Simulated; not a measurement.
# Run report: HfO$_{2}$, single-point calculation

System: HfO$_{2}$ (Fm-3m, 3 atoms in the cell).
Method: DFT, hse6, plane waves, PAW.

The structure was built on a prototype by a generator. The geometry comes from this level: r2SCAN.

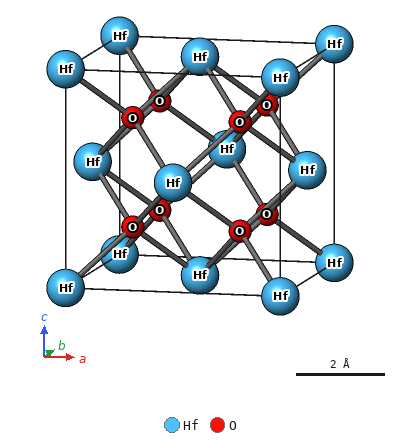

*The structure as given in the input (ball-and-stick view of the cell 4 times as large as that of the calculation, set on its symmetry axes, seen slightly off an axis). An atom can appear more than once, as a periodic image.*

Near neighbours in the periodic cell (some may lie outside the picture): Hf has 8 O at 2.19 Å; O has 4 Hf at 2.19 Å.

**Outcome**

- outcome: refused by the program
- space group (tolerance 0.01 Å): Fm-3m (225)
- hardware: 4 threads of Arm Neoverse V1, 112 GiB of memory available, shared host

Some settings of this run were drawn to be unusual or wrong. The program refused the input: “YAML parse error: error: line 13 column 7: hamiltonian.xc: unknown variant `hse6`, expected one of `lda`, `lda-pw`, `pw92`, `pbe`, `pbesol`, `rpbe`, `revpbe`, `blyp`, `pbe0`, `revpbe0`, `b3lyp`, `b3lyp5`, `hse06`, `wpbeh`, `hiss`, `lc_wpbe`, `cam_b3lyp`, `hf`, `r2scan`, `r2scanh`, `r2scan0`, `r2scan50` --> …”

**Input file**
```yaml
crystal:
  lattice:
    - [0.0, 2.5291823194, 2.5291823194]
    - [2.5291823194, 0.0, 2.5291823194]
    - [2.5291823194, 2.5291823194, 0.0]
  atoms:
    - { symbol: Hf, position: [0.0, 0.0, 0.0] }
    - { symbol: O, position: [0.25, 0.25, 0.25] }
    - { symbol: O, position: [0.75, 0.75, 0.75] }
kpoints:
  mp_grid: { grid: [6, 6, 6] }
hamiltonian:
  xc: hse6
scf:
  occupations: { method: fixed }
  n_extra_bands: 4
output:
  forces: true
  stress: true
  eigenvalues: true
```

Launched with:
```bash
dft run input.yaml --threads 4 --pin off --max-ram 3686MiB --backend cpu --events-out ev --progress --plain --runs-dir out
```

**Log**
```
Error: YAML parse error: error: line 13 column 7: hamiltonian.xc: unknown variant `hse6`, expected one of `lda`, `lda-pw`, `pw92`, `pbe`, `pbesol`, `rpbe`, `revpbe`, `blyp`, `pbe0`, `revpbe0`, `b3lyp`, `b3lyp5`, `hse06`, `wpbeh`, `hiss`, `lc_wpbe`, `cam_b3lyp`, `hf`, `r2scan`, `r2scanh`, `r2scan0`, `r2scan50`
  --> <input>:13:7
   |
11 |   mp_grid: { grid: [6, 6, 6] }
12 | hamiltonian:
13 |   xc: hse6
   |       ^ hamiltonian.xc: unknown variant `hse6`, expected one of `lda`, `lda-pw`, `pw92`, `pbe`, `pbesol`, `rpbe`, `revpbe`, `blyp`, `pbe0`, `revpbe0`, `b3lyp`, `b3lyp5`, `hse06`, `wpbeh`, `hiss`, `lc_wpbe`, `cam_b3lyp`, `hf`, `r2scan`, `r2scanh`, `r2scan0`, `r2scan50`
14 | scf:
15 |   occupations: { method: fixed }
   |
```

The run behind this (3 atoms in its input) lasted 0.02 s of wall time on 4 threads of Arm Neoverse V1. The machine was shared with other jobs. The program was a development build.
